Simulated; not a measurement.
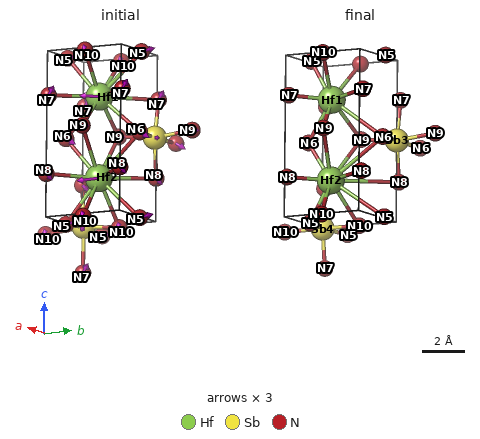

The structure of solid HfSbN3 (a generated structure, set up in P1) (coarse preliminary run) before (left) and after (right) a relaxation, at one scale. The purple arrows give the displacements (the part carried along by the change of the cell is left out), magnified 3 times.

A ball-and-stick model of the cell of the calculation, seen from a free direction.

Method: DFT PBE, scalar-relativistic, plane waves, PAW. (plane-wave cutoff 420 eV; k-point mesh 6 × 6 × 4; occupations gaussian; smearing width 0.2 eV; no spin polarisation; cell and atoms relaxed; force threshold 0.025 eV/Å; at most 60 steps)

### What changed between the two?

The run was cut off at its time limit before the relaxation converged, so the last structure is only a point on the way. The energy falls by 348 meV per atom in 2 geometry steps. The largest force component goes from 6.2 to 2 eV/Å. The pressure goes from −3.23 to 7.04 GPa. The largest move relative to the cell is that of Hf2, 0.37 Å roughly along [2 −3 0]. By element the largest moves are Hf 0.37 Å, N 0.23 Å, Sb 0.11 Å. The drawn cell changes as follows: a 3.998 → 3.968 Å (−0.8 %), b 4.022 → 4.003 Å (−0.5 %), c 8.127 → 7.903 Å (−2.8 %), β 91.5° → 91.0°, γ 87.8° → 90.4°; the volume changes by −3.9 %. Near-neighbour distances that change, for instance: Hf2–N8 2.904 → 3.410 Å, Hf1–N7 2.991 → 3.489 Å, Hf2–N5 2.740 → 2.305 Å, Hf2–N8 (another image) 2.662 → 2.250 Å. Among the angles between lasting bonds that change: Hf1–N7–Hf1 171.6° → 153.1°, Hf2–N8–Hf2 173.5° → 156.6°, Hf1–N5–Hf2 101.8° → 117.2°. The space group stays P1 (No. 1).

The PBE cell relaxation behind this (10 atoms in its input) was stopped at its time limit after 7 min of wall time on one thread of Arm Neoverse V1, with a peak memory of 0.74 GiB. Command: `dft run input.yaml --threads 1 --pin off --max-ram 2048MiB --backend cpu --events-out ev --progress --plain --runs-dir out`. The host was shared, so the time is rough. The program was a development build.
